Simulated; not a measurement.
# C2H8N2OSi: what the fields show

```xyz
14

N    -2.8094    0.6471    0.2894
C    -1.6431   -0.0538    0.1403
C    -0.4021    0.4431    0.0545
Si    1.0905   -0.6431   -0.0545
N     2.1201    0.0015   -1.2800
O     2.0094   -0.7606    1.3213
H    -2.7833    1.6320    0.1231
H    -3.6572    0.2023    0.0084
H    -1.7947   -1.1294    0.1292
H    -0.2891    1.5266    0.0706
H     0.6269   -2.0346   -0.2651
H     1.7353    0.4078   -2.1101
H     3.0247   -0.3926   -1.4534
H     2.4764    0.0075    1.6097
```

All numbers below come from RHF/def2-SVP.

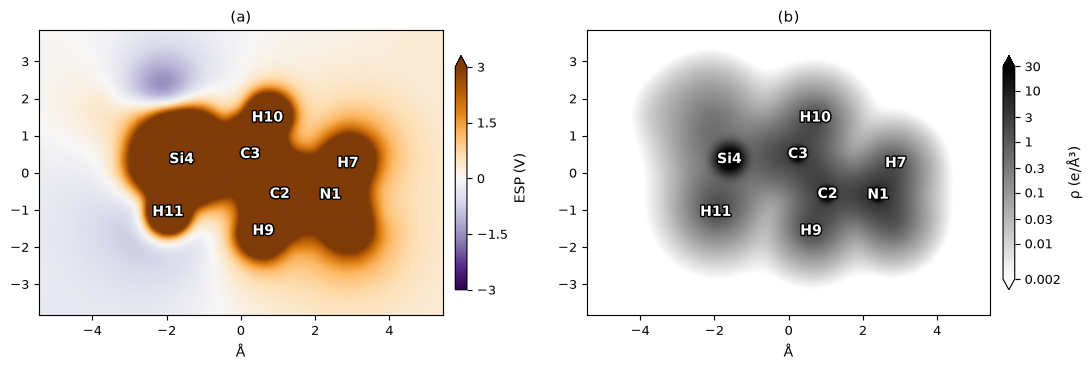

Figure 1. (a) molecular electrostatic potential; (b) total electron density on the plane of atoms N1, C2 and C3.

**Interpret the plot.**

- Atoms in the plane: N, C, Si and H.
- C–C (1.34 Å): ρ at the midpoint is about 2.3 e/Å³.
- C–N (1.37 Å): ρ at the midpoint is about 2.3 e/Å³.
- C–Si (1.85 Å): ρ at the midpoint is about 1 e/Å³.
- N–H (1.00 Å): ρ at the midpoint is about 2.9 e/Å³.
- In this plane, outside the dense part of the molecule, the potential is most negative (−1.5 V) near N5, which lies off the plane.

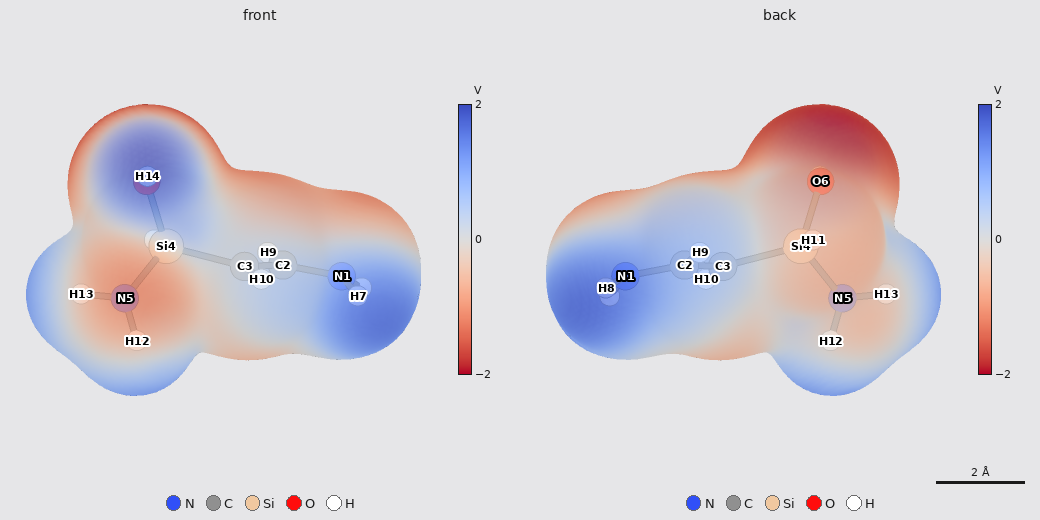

Figure 2. The electrostatic potential painted on the density surface at 0.001 e/bohr³, seen from the front and from behind; the colour scale runs from red (negative) to blue (positive).

**Where is the surface potential most negative and most positive?**

The most negative region (about −1.9 V) lies over O6, the most positive (about +1.7 V) over H8 and H14. O6 is a likely acceptor of a hydrogen bond.

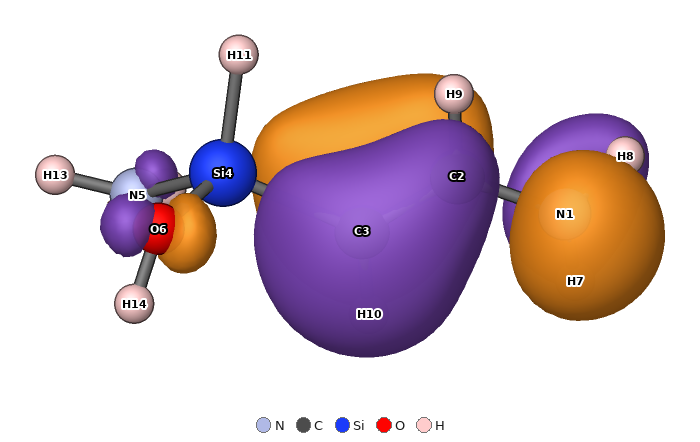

Figure 3. The HOMO at ±0.08 Å⁻³ᐟ² (orange and purple are the two phases), seen from one side.

**Where does this orbital lie, and at what energy?**

Its weight (Hirshfeld) is mainly on C3 (about 40 %), N1 (about 25 %) and C2 (about 20 %). Its energy is −8.67 eV.

Cost: the run behind this (14 atoms in its input) took 30 s on 2 threads of Intel Xeon 6975P-C (Granite Rapids), with a peak memory of 0.31 GiB. Command: `dft run input.yaml --threads 2 --pin off --max-ram 3072MiB --backend cpu --events-out ev --progress --plain --runs-dir out`. The host was shared, so the time is rough. The program was a development build.
